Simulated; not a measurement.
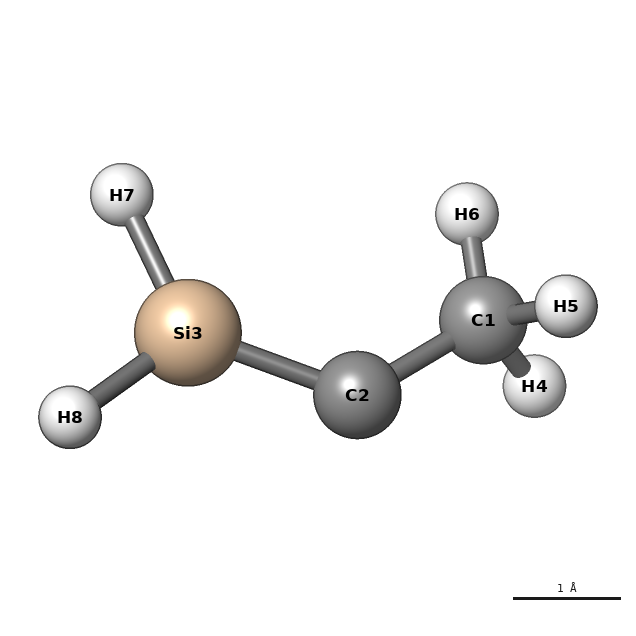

State: charge −1, singlet. Computed geometry: PBE0-D4/def2-TZVPD optimisation. No frequency run is at hand to confirm it as a minimum.

Which atoms are bonded, and how long are the bonds?

```tsv
bond	length (Å)
C1–C2	1.496
C1–H4	1.102
C1–H5	1.102
C1–H6	1.111
C2–Si3	1.703
Si3–H7	1.532
Si3–H8	1.496
```

Run time: the PBE0-D4/def2-TZVPD run behind this (8 atoms in its input) needed 8.5 s of wall time on 2 threads of AMD EPYC 9R45. The host was shared, and the program was a development build.
